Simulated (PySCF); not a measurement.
# C₃H₆GeO: core binding energies at several levels of theory

Aim: compute the core binding energies of C₃H₆GeO (`C=[CH][GeH2][CH]=O`) at several levels, and see how far they spread and what each costs.

Computed with PySCF 2.14.0, with density-fitted response routines of our own, on a single molecule in the gas phase. Atoms are numbered from 0 throughout.

## (1) Starting geometry

11 atoms, charge 0, multiplicity 1; geometry from: GFN2-xTB. The atoms were then displaced at random by about 0.01 Å, so the start is not that level's minimum.

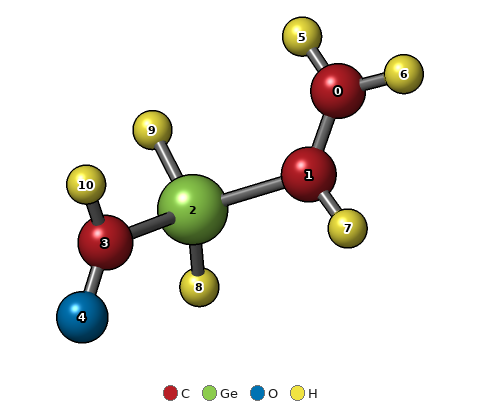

As it starts; carbon red, germanium green, oxygen blue, hydrogen yellow, atoms numbered; sticks join atoms by distance.

## (2) Geometry optimisation at PBE0-D3(BJ)/def2-SVP

Job settings and geometry (Å):

```
{"job": {"xc": "PBE0", "basis": "def2-SVP", "d3": "d3bj", "grid": 1, "shake": 0.01, "kind": "geom"}, "charge": 0, "multiplicity": 1}
C     -1.877950    -0.064810     0.909820
C     -1.165750     0.118530    -0.182820
Ge     0.588780    -0.668340    -0.445100
C      2.053100     0.754880    -0.350070
O      2.656490     1.120530    -1.297780
H     -1.568510    -0.648390     1.725270
H     -2.857470     0.421390     1.022470
H     -1.514350     0.751780    -0.991510
H      0.702800    -1.356800    -1.743260
H      0.849950    -1.665030     0.676160
H      2.171030     1.210420     0.661160
```

Command:

```sh
$ OMP_NUM_THREADS=1 python probes_run.py task.json out
```

One launch serves the whole session: the jobs run in the order shown.

Standard output:

```text
step   0  E = -2269.20351489  max force = 0.033335
step   1  E = -2269.20859177  max force = 0.008533
step   2  E = -2269.20902943  max force = 0.001959
step   3  E = -2269.20906180  max force = 0.001058
step   4  E = -2269.20908385  max force = 0.001372
step   5  E = -2269.20909467  max force = 0.000574
step   6  E = -2269.20909861  max force = 0.000475
step   7  E = -2269.20910153  max force = 0.000540
step   8  E = -2269.20908834  max force = 0.001699
step   9  E = -2269.20910828  max force = 0.000812
step  10  E = -2269.20911766  max force = 0.000190
optimisation converged
```

It took 70 s on 1 thread of Arm Neoverse V1, shared host; peak memory 0.49 GiB.

Step by step:

```
step  energy from step 0 (eV)  largest force component (eV/Å)
   0                   0.0000                          1.7142
   1                  -0.1381                          0.4388
   2                  -0.1501                          0.1007
   3                  -0.1509                          0.0544
   4                  -0.1515                          0.0706
   5                  -0.1518                          0.0295
   6                  -0.1519                          0.0244
   7                  -0.1520                          0.0278
   8                  -0.1517                          0.0874
   9                  -0.1522                          0.0418
  10                  -0.1525                          0.0098
```

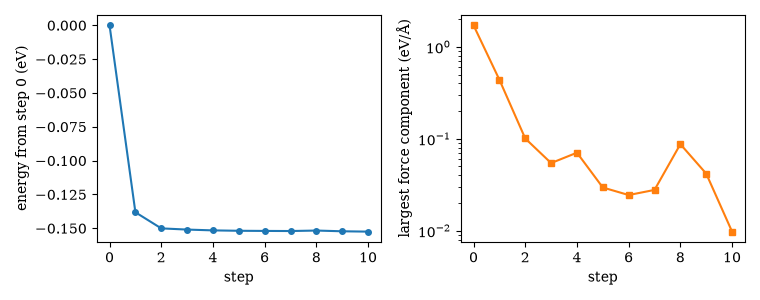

Energy and largest force along the relaxation.

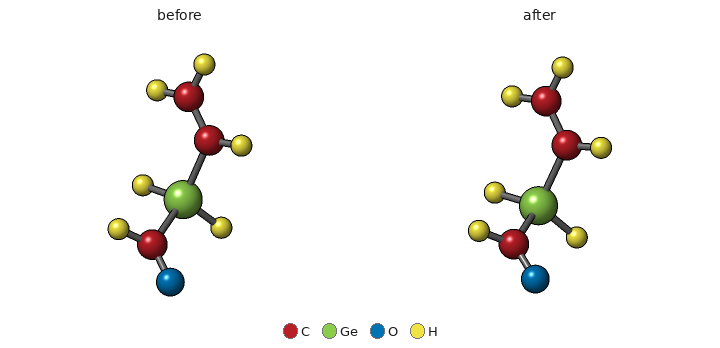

Before and after, at one scale.

Close pairs (by a distance rule), those that changed most:

```
  bond  before (Å)  after (Å)  change (Å)
Ge2–H8       1.474      1.536      +0.062
 C0–H5       1.049      1.096      +0.046
Ge2–C3       2.044      2.005      -0.039
 C3–O4       1.181      1.201      +0.020
Ge2–H9       1.523      1.542      +0.019
 C0–C1       1.317      1.336      +0.019
 C1–H7       1.085      1.097      +0.012
C3–H10       1.115      1.127      +0.012
```

The next job starts from the end point, and lists it.

```
                         at the end point                value
  point group (found at 0.08 Å tolerance)                   C1
rotational constants (GHz, main isotopes)  6.912, 1.848, 1.608
                        dipole moment (D)                 2.43
```

## (3) Core-electron binding energies: SCAN, X2C

Job settings and geometry (Å):

```
{"job": {"kind": "xps"}, "charge": 0, "multiplicity": 1}
C     -1.894571    -0.263867     0.907597
C     -1.172596    -0.054640    -0.197280
Ge     0.643972    -0.693517    -0.421796
C      1.863725     0.897591    -0.372176
O      2.358482     1.366241    -1.361309
H     -1.507023    -0.841533     1.754169
H     -2.912091     0.128638     1.016995
H     -1.610911     0.529992    -1.015683
H      0.839807    -1.391929    -1.776080
H      0.981401    -1.626535     0.758932
H      2.050445     1.367918     0.635151
```

Level: delta-SCF UKS SCAN, pcX-2 on the ionised atom, pcseg-1 elsewhere, spin-free X2C.

Standard output:

```text
ground state, core basis on atom 0 (C), 144 functions
  cycle   1  E = -2286.91926176  |g| = 7.22e-01
  cycle   2  E = -2286.28919732  |g| = 1.83e+00
  cycle   3  E = -2287.01923383  |g| = 2.33e-01
  cycle   4  E = -2287.03111041  |g| = 8.71e-02
  cycle   5  E = -2287.03304344  |g| = 2.65e-02
  cycle   6  E = -2287.03320242  |g| = 1.31e-02
  cycle   7  E = -2287.03324844  |g| = 3.66e-03
  cycle   8  E = -2287.03325005  |g| = 1.00e-03
  cycle   9  E = -2287.03324801  |g| = 2.51e-04
  E(ground) = -2287.17417894 Eh
hole in C 1s of atom 0
  cycle   1  E = -2275.76832362  |g| = 1.50e+00
  cycle   2  E = -2273.74308914  |g| = 2.20e+00
  cycle   3  E = -2275.49980304  |g| = 1.20e+00
  cycle   4  E = -2276.30032686  |g| = 3.45e-01
  cycle   5  E = -2276.33014853  |g| = 2.39e-01
  cycle   6  E = -2276.35241336  |g| = 9.45e-02
  cycle   7  E = -2276.35658009  |g| = 2.71e-02
  cycle   8  E = -2276.35708465  |g| = 8.98e-03
  cycle   9  E = -2276.35714793  |g| = 5.38e-03
  cycle  10  E = -2276.35716943  |g| = 2.31e-03
  cycle  11  E = -2276.35718264  |g| = 1.09e-03
  cycle  12  E = -2276.35718254  |g| = 3.60e-04
  E(ion) = -2276.49762773 Eh   <S^2> = 0.7986   hole on atom = 1.000   binding energy = 290.524 eV
ground state, core basis on atom 1 (C), 144 functions
  cycle   1  E = -2287.03422364  |g| = 6.15e-02
  cycle   2  E = -2287.03346099  |g| = 6.02e-02
  cycle   3  E = -2287.03398613  |g| = 4.05e-02
  cycle   4  E = -2287.03443448  |g| = 4.22e-03
  cycle   5  E = -2287.03444084  |g| = 1.29e-03
  cycle   6  E = -2287.03444121  |g| = 5.95e-04
  cycle   7  E = -2287.03444363  |g| = 2.28e-04
  E(ground) = -2287.17544512 Eh
hole in C 1s of atom 1
  cycle   1  E = -2275.76947889  |g| = 1.51e+00
  cycle   2  E = -2273.24124227  |g| = 2.34e+00
  cycle   3  E = -2274.89839198  |g| = 1.52e+00
  cycle   4  E = -2276.32531344  |g| = 2.74e-01
  cycle   5  E = -2276.31944307  |g| = 2.90e-01
  cycle   6  E = -2276.35849105  |g| = 7.82e-02
  cycle   7  E = -2276.36100063  |g| = 2.61e-02
  cycle   8  E = -2276.36141345  |g| = 7.77e-03
  cycle   9  E = -2276.36151920  |g| = 5.47e-03
  cycle  10  E = -2276.36158253  |g| = 3.61e-03
  cycle  11  E = -2276.36163820  |g| = 3.51e-03
  cycle  12  E = -2276.36166433  |g| = 1.65e-03
  cycle  13  E = -2276.36166926  |g| = 7.36e-04
  cycle  14  E = -2276.36167371  |g| = 3.05e-04
  E(ion) = -2276.50146886 Eh   <S^2> = 0.8319   hole on atom = 1.000   binding energy = 290.454 eV
ground state, core basis on atom 3 (C), 144 functions
  cycle   1  E = -2287.03788574  |g| = 5.75e-02
  cycle   2  E = -2287.03772416  |g| = 3.02e-02
  cycle   3  E = -2287.03743132  |g| = 4.54e-02
  cycle   4  E = -2287.03796200  |g| = 6.64e-03
  cycle   5  E = -2287.03796963  |g| = 2.03e-03
  cycle   6  E = -2287.03796999  |g| = 5.22e-04
  cycle   7  E = -2287.03797041  |g| = 8.17e-05
  E(ground) = -2287.17878659 Eh
hole in C 1s of atom 3
  cycle   1  E = -2275.69682403  |g| = 1.50e+00
  cycle   2  E = -2273.17099817  |g| = 2.35e+00
  cycle   3  E = -2273.22082793  |g| = 1.83e+00
  cycle   4  E = -2276.07824749  |g| = 6.65e-01
  cycle   5  E = -2276.21932594  |g| = 3.46e-01
  cycle   6  E = -2276.26051428  |g| = 1.07e-01
  cycle   7  E = -2276.26769631  |g| = 3.06e-02
  cycle   8  E = -2276.26838225  |g| = 1.36e-02
  cycle   9  E = -2276.26859979  |g| = 9.79e-03
  cycle  10  E = -2276.26871829  |g| = 8.49e-03
  cycle  11  E = -2276.26887899  |g| = 4.37e-03
  cycle  12  E = -2276.26892117  |g| = 1.90e-03
  cycle  13  E = -2276.26892104  |g| = 1.11e-03
  cycle  14  E = -2276.26892681  |g| = 6.60e-04
  cycle  15  E = -2276.26892640  |g| = 4.66e-04
  E(ion) = -2276.40770769 Eh   <S^2> = 0.8612   hole on atom = 1.000   binding energy = 293.096 eV
ground state, core basis on atom 4 (O), 144 functions
  cycle   1  E = -2287.06142873  |g| = 9.51e-02
  cycle   2  E = -2287.06039794  |g| = 7.96e-02
  cycle   3  E = -2287.06014596  |g| = 8.86e-02
  cycle   4  E = -2287.06160582  |g| = 8.41e-03
  cycle   5  E = -2287.06162732  |g| = 1.09e-03
  cycle   6  E = -2287.06162775  |g| = 5.92e-04
  cycle   7  E = -2287.06162736  |g| = 1.66e-04
  E(ground) = -2287.20065483 Eh
hole in O 1s of atom 4
  cycle   1  E = -2266.44191325  |g| = 2.22e+00
  cycle   2  E = -2264.70029775  |g| = 2.46e+00
  cycle   3  E = -2264.96555229  |g| = 1.65e+00
  cycle   4  E = -2267.08340325  |g| = 5.06e-01
  cycle   5  E = -2267.22041937  |g| = 2.86e-01
  cycle   6  E = -2267.27105212  |g| = 1.22e-01
  cycle   7  E = -2267.27734620  |g| = 8.03e-02
  cycle   8  E = -2267.28137929  |g| = 2.07e-02
  cycle   9  E = -2267.28159631  |g| = 4.28e-03
  cycle  10  E = -2267.28160667  |g| = 2.51e-03
  cycle  11  E = -2267.28161013  |g| = 7.64e-04
  cycle  12  E = -2267.28161126  |g| = 2.48e-04
  E(ion) = -2267.42129124 Eh   <S^2> = 0.7695   hole on atom = 1.000   binding energy = 538.224 eV
```

Wall time 29 s (1 thread of Arm Neoverse V1, shared host); peak memory 0.51 GiB.

The holes in one table. −ε is the ground-state orbital energy:

```
     hole  stands for           environment          ΔSCF (eV)  −ε (eV)   ⟨S²⟩
C1s on C0          C0  terminal =CH2 carbon             290.52    274.2  0.799
C1s on C1          C1             alkene CH             290.45    274.2  0.832
C1s on C3          C3       carbonyl carbon  293.10 (doubtful)    276.2  0.861
O1s on O4          O4       carbonyl oxygen             538.22    517.1  0.769
```

Doubtful: the ion did not converge, its hole moved, or its ⟨S²⟩ is well above 0.75. Rows just under that mark are hardly safer.

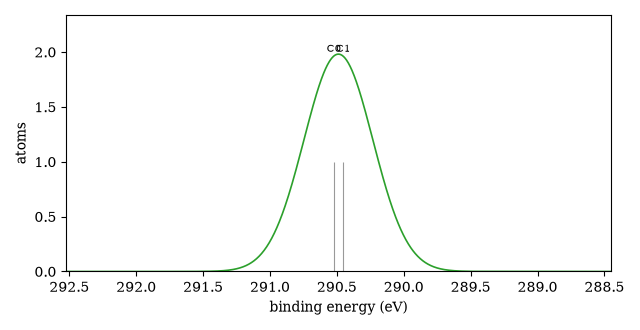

The C1s photoelectron lines, weighted by the number of atoms. Only 2 of the 3 C atoms are covered by sound results. Lines are broadened to a width of 0.60 eV (Gaussian).

## (4) Core-electron binding energies: B3LYP, X2C

Settings changed since step 3:

```diff
@@ -1,2 +1,2 @@
-{"job": {"kind": "xps"}, "charge": 0, "multiplicity": 1}
+{"job": {"kind": "xps", "xc": "B3LYP"}, "charge": 0, "multiplicity": 1}
 C     -1.894571    -0.263867     0.907597
```

Level: delta-SCF UKS B3LYP, pcX-2 on the ionised atom, pcseg-1 elsewhere, spin-free X2C.

Standard output:

```text
ground state, core basis on atom 0 (C), 144 functions
  cycle   1  E = -2287.09377322  |g| = 7.64e-01
  cycle   2  E = -2286.55226128  |g| = 1.79e+00
  cycle   3  E = -2287.21357090  |g| = 1.46e-01
  cycle   4  E = -2287.21772229  |g| = 7.83e-02
  cycle   5  E = -2287.21925962  |g| = 1.35e-02
  cycle   6  E = -2287.21929462  |g| = 7.12e-03
  cycle   7  E = -2287.21930731  |g| = 1.80e-03
  cycle   8  E = -2287.21930823  |g| = 5.47e-04
  cycle   9  E = -2287.21930702  |g| = 9.75e-05
  E(ground) = -2287.22303733 Eh
hole in C 1s of atom 0
  cycle   1  E = -2275.95768020  |g| = 1.51e+00
  cycle   2  E = -2274.12673864  |g| = 2.16e+00
  cycle   3  E = -2276.05003611  |g| = 9.51e-01
  cycle   4  E = -2276.47403027  |g| = 3.73e-01
  cycle   5  E = -2276.51587911  |g| = 2.01e-01
  cycle   6  E = -2276.53227742  |g| = 7.74e-02
  cycle   7  E = -2276.53496080  |g| = 1.43e-02
  cycle   8  E = -2276.53509573  |g| = 5.26e-03
  cycle   9  E = -2276.53511673  |g| = 2.74e-03
  cycle  10  E = -2276.53512476  |g| = 9.55e-04
  cycle  11  E = -2276.53512853  |g| = 7.28e-04
  cycle  12  E = -2276.53512811  |g| = 2.29e-04
  E(ion) = -2276.53890184 Eh   <S^2> = 0.7734   hole on atom = 1.000   binding energy = 290.730 eV
ground state, core basis on atom 1 (C), 144 functions
  cycle   1  E = -2287.22007880  |g| = 4.32e-02
  cycle   2  E = -2287.21991841  |g| = 3.03e-02
  cycle   3  E = -2287.21998113  |g| = 2.58e-02
  cycle   4  E = -2287.22015276  |g| = 3.08e-03
  cycle   5  E = -2287.22015367  |g| = 6.62e-04
  cycle   6  E = -2287.22015422  |g| = 1.84e-04
  E(ground) = -2287.22392471 Eh
hole in C 1s of atom 1
  cycle   1  E = -2275.96042309  |g| = 1.52e+00
  cycle   2  E = -2273.63007036  |g| = 2.29e+00
  cycle   3  E = -2276.03641895  |g| = 9.83e-01
  cycle   4  E = -2276.49190836  |g| = 3.36e-01
  cycle   5  E = -2276.52092612  |g| = 2.23e-01
  cycle   6  E = -2276.54007346  |g| = 7.40e-02
  cycle   7  E = -2276.54251972  |g| = 1.57e-02
  cycle   8  E = -2276.54267591  |g| = 5.30e-03
  cycle   9  E = -2276.54270724  |g| = 2.48e-03
  cycle  10  E = -2276.54272578  |g| = 1.18e-03
  cycle  11  E = -2276.54273331  |g| = 6.12e-04
  cycle  12  E = -2276.54273364  |g| = 1.71e-04
  E(ion) = -2276.54652517 Eh   <S^2> = 0.7772   hole on atom = 1.000   binding energy = 290.547 eV
ground state, core basis on atom 3 (C), 144 functions
  cycle   1  E = -2287.22327667  |g| = 4.93e-02
  cycle   2  E = -2287.22276106  |g| = 5.91e-02
  cycle   3  E = -2287.22333555  |g| = 2.60e-02
  cycle   4  E = -2287.22345211  |g| = 6.82e-03
  cycle   5  E = -2287.22346440  |g| = 1.14e-03
  cycle   6  E = -2287.22346440  |g| = 2.91e-04
  E(ground) = -2287.22725107 Eh
hole in C 1s of atom 3
  cycle   1  E = -2275.88637369  |g| = 1.50e+00
  cycle   2  E = -2273.54219181  |g| = 2.30e+00
  cycle   3  E = -2274.56859004  |g| = 1.72e+00
  cycle   4  E = -2276.35643047  |g| = 4.63e-01
  cycle   5  E = -2276.38253783  |g| = 4.08e-01
  cycle   6  E = -2276.44620867  |g| = 4.47e-02
  cycle   7  E = -2276.44706346  |g| = 2.10e-02
  cycle   8  E = -2276.44735697  |g| = 6.21e-03
  cycle   9  E = -2276.44740956  |g| = 5.50e-03
  cycle  10  E = -2276.44744441  |g| = 2.92e-03
  cycle  11  E = -2276.44746569  |g| = 1.38e-03
  cycle  12  E = -2276.44747649  |g| = 6.09e-04
  cycle  13  E = -2276.44747789  |g| = 1.94e-04
  E(ion) = -2276.45119132 Eh   <S^2> = 0.7834   hole on atom = 1.000   binding energy = 293.232 eV
ground state, core basis on atom 4 (O), 144 functions
  cycle   1  E = -2287.24641120  |g| = 7.35e-02
  cycle   2  E = -2287.24527021  |g| = 8.86e-02
  cycle   3  E = -2287.24637165  |g| = 4.15e-02
  cycle   4  E = -2287.24667853  |g| = 1.95e-03
  cycle   5  E = -2287.24668138  |g| = 8.54e-04
  cycle   6  E = -2287.24668017  |g| = 1.60e-04
  E(ground) = -2287.25057449 Eh
hole in O 1s of atom 4
  cycle   1  E = -2266.63900337  |g| = 2.23e+00
  cycle   2  E = -2264.98994116  |g| = 2.45e+00
  cycle   3  E = -2266.36374097  |g| = 1.28e+00
  cycle   4  E = -2267.43595889  |g| = 2.77e-01
  cycle   5  E = -2267.45808245  |g| = 1.59e-01
  cycle   6  E = -2267.47062408  |g| = 4.09e-02
  cycle   7  E = -2267.47145427  |g| = 1.56e-02
  cycle   8  E = -2267.47160079  |g| = 3.22e-03
  cycle   9  E = -2267.47160719  |g| = 1.11e-03
  cycle  10  E = -2267.47160902  |g| = 3.98e-04
  E(ion) = -2267.47549627 Eh   <S^2> = 0.7603   hole on atom = 1.000   binding energy = 538.107 eV
```

It took 40 s on 1 thread of Arm Neoverse V1, shared host; peak memory 0.55 GiB.

Binding energies by hole, beside the orbital energy of the ground state; the difference holds orbital relaxation and, for a density functional, its self-interaction error:

```
     hole  stands for           environment  ΔSCF (eV)  −ε (eV)   ⟨S²⟩
C1s on C0          C0  terminal =CH2 carbon     290.73    277.5  0.773
C1s on C1          C1             alkene CH     290.55    277.5  0.777
C1s on C3          C3       carbonyl carbon     293.23    279.6  0.783
O1s on O4          O4       carbonyl oxygen     538.11    521.4  0.760
```

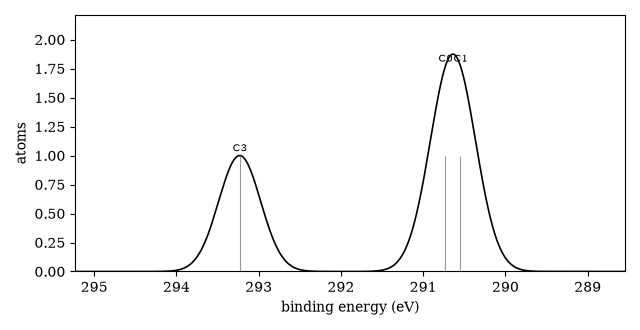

The C1s photoelectron lines, weighted by the number of atoms. Lines are broadened to a width of 0.60 eV (Gaussian).

## (5) X-ray photoelectron lines: PBE0, X2C

Settings changed since step 4:

```diff
@@ -1,2 +1,2 @@
-{"job": {"kind": "xps", "xc": "B3LYP"}, "charge": 0, "multiplicity": 1}
+{"job": {"kind": "xps", "xc": "PBE0"}, "charge": 0, "multiplicity": 1}
 C     -1.894571    -0.263867     0.907597
```

Level: delta-SCF UKS PBE0, pcX-2 on the ionised atom, pcseg-1 elsewhere, spin-free X2C.

Standard output:

```text
ground state, core basis on atom 0 (C), 144 functions
  cycle   1  E = -2286.55747048  |g| = 7.15e-01
  cycle   2  E = -2286.16147653  |g| = 1.57e+00
  cycle   3  E = -2286.66474329  |g| = 1.10e-01
  cycle   4  E = -2286.66710413  |g| = 5.99e-02
  cycle   5  E = -2286.66801152  |g| = 9.96e-03
  cycle   6  E = -2286.66802940  |g| = 5.32e-03
  cycle   7  E = -2286.66803906  |g| = 1.32e-03
  cycle   8  E = -2286.66803799  |g| = 4.29e-04
  E(ground) = -2286.67109316 Eh
hole in C 1s of atom 0
  cycle   1  E = -2275.42676461  |g| = 1.51e+00
  cycle   2  E = -2273.79213006  |g| = 2.05e+00
  cycle   3  E = -2275.57408330  |g| = 8.94e-01
  cycle   4  E = -2275.95173992  |g| = 3.40e-01
  cycle   5  E = -2275.98850073  |g| = 1.81e-01
  cycle   6  E = -2276.00173211  |g| = 6.53e-02
  cycle   7  E = -2276.00361161  |g| = 1.26e-02
  cycle   8  E = -2276.00373616  |g| = 5.19e-03
  cycle   9  E = -2276.00376815  |g| = 2.89e-03
  cycle  10  E = -2276.00378052  |g| = 1.26e-03
  cycle  11  E = -2276.00378809  |g| = 7.69e-04
  cycle  12  E = -2276.00378778  |g| = 2.37e-04
  E(ion) = -2276.00688018 Eh   <S^2> = 0.7833   hole on atom = 1.000   binding energy = 290.188 eV
ground state, core basis on atom 1 (C), 144 functions
  cycle   1  E = -2286.66937620  |g| = 5.92e-02
  cycle   2  E = -2286.66922312  |g| = 3.02e-02
  cycle   3  E = -2286.66917465  |g| = 3.31e-02
  cycle   4  E = -2286.66945840  |g| = 1.60e-03
  cycle   5  E = -2286.66946058  |g| = 5.17e-04
  cycle   6  E = -2286.66946002  |g| = 9.14e-05
  E(ground) = -2286.67256198 Eh
hole in C 1s of atom 1
  cycle   1  E = -2275.42808453  |g| = 1.52e+00
  cycle   2  E = -2273.31182150  |g| = 2.19e+00
  cycle   3  E = -2275.55059894  |g| = 9.36e-01
  cycle   4  E = -2275.96536252  |g| = 3.09e-01
  cycle   5  E = -2275.99298729  |g| = 2.00e-01
  cycle   6  E = -2276.00844277  |g| = 6.27e-02
  cycle   7  E = -2276.01022537  |g| = 1.42e-02
  cycle   8  E = -2276.01037744  |g| = 5.65e-03
  cycle   9  E = -2276.01043333  |g| = 3.14e-03
  cycle  10  E = -2276.01047451  |g| = 1.55e-03
  cycle  11  E = -2276.01048685  |g| = 6.68e-04
  cycle  12  E = -2276.01048817  |g| = 1.76e-04
  E(ion) = -2276.01361221 Eh   <S^2> = 0.7918   hole on atom = 1.000   binding energy = 290.045 eV
ground state, core basis on atom 3 (C), 144 functions
  cycle   1  E = -2286.67276765  |g| = 6.40e-02
  cycle   2  E = -2286.67239388  |g| = 5.27e-02
  cycle   3  E = -2286.67271068  |g| = 3.71e-02
  cycle   4  E = -2286.67297228  |g| = 7.60e-03
  cycle   5  E = -2286.67298538  |g| = 1.07e-03
  cycle   6  E = -2286.67298586  |g| = 2.63e-04
  E(ground) = -2286.67607511 Eh
hole in C 1s of atom 3
  cycle   1  E = -2275.35636989  |g| = 1.50e+00
  cycle   2  E = -2273.18534451  |g| = 2.20e+00
  cycle   3  E = -2274.40369941  |g| = 1.58e+00
  cycle   4  E = -2275.83110723  |g| = 4.37e-01
  cycle   5  E = -2275.86376257  |g| = 3.68e-01
  cycle   6  E = -2275.91601607  |g| = 3.55e-02
  cycle   7  E = -2275.91660796  |g| = 2.15e-02
  cycle   8  E = -2275.91694187  |g| = 7.32e-03
  cycle   9  E = -2275.91705399  |g| = 5.79e-03
  cycle  10  E = -2275.91712154  |g| = 4.02e-03
  cycle  11  E = -2275.91717863  |g| = 1.89e-03
  cycle  12  E = -2275.91719733  |g| = 6.58e-04
  cycle  13  E = -2275.91719951  |g| = 2.06e-04
  E(ion) = -2275.92022032 Eh   <S^2> = 0.8051   hole on atom = 1.000   binding energy = 292.682 eV
ground state, core basis on atom 4 (O), 144 functions
  cycle   1  E = -2286.69577092  |g| = 9.50e-02
  cycle   2  E = -2286.69482766  |g| = 8.20e-02
  cycle   3  E = -2286.69537543  |g| = 6.14e-02
  cycle   4  E = -2286.69605173  |g| = 2.30e-03
  cycle   5  E = -2286.69605335  |g| = 7.48e-04
  cycle   6  E = -2286.69605303  |g| = 2.36e-04
  E(ground) = -2286.69922237 Eh
hole in O 1s of atom 4
  cycle   1  E = -2266.10509748  |g| = 2.23e+00
  cycle   2  E = -2264.59123287  |g| = 2.35e+00
  cycle   3  E = -2266.01128483  |g| = 1.18e+00
  cycle   4  E = -2266.91401653  |g| = 2.49e-01
  cycle   5  E = -2266.93192116  |g| = 1.28e-01
  cycle   6  E = -2266.93916027  |g| = 3.14e-02
  cycle   7  E = -2266.93961865  |g| = 1.29e-02
  cycle   8  E = -2266.93971920  |g| = 2.06e-03
  cycle   9  E = -2266.93972496  |g| = 9.94e-04
  cycle  10  E = -2266.93972611  |g| = 3.78e-04
  E(ion) = -2266.94288854 Eh   <S^2> = 0.7619   hole on atom = 1.000   binding energy = 537.597 eV
```

Wall time 40 s (1 thread of Arm Neoverse V1, shared host); peak memory 0.55 GiB.

The holes in one table. −ε is the ground-state orbital energy:

```
     hole  stands for           environment  ΔSCF (eV)  −ε (eV)   ⟨S²⟩
C1s on C0          C0  terminal =CH2 carbon     290.19    278.9  0.783
C1s on C1          C1             alkene CH     290.04    278.9  0.792
C1s on C3          C3       carbonyl carbon     292.68    281.0  0.805
O1s on O4          O4       carbonyl oxygen     537.60    523.5  0.762
```

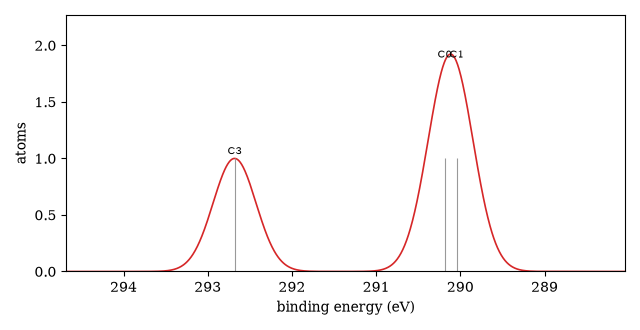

The C1s photoelectron lines, weighted by the number of atoms. Lines are broadened to a width of 0.60 eV (Gaussian).

(Continued in part 2 of 3.)
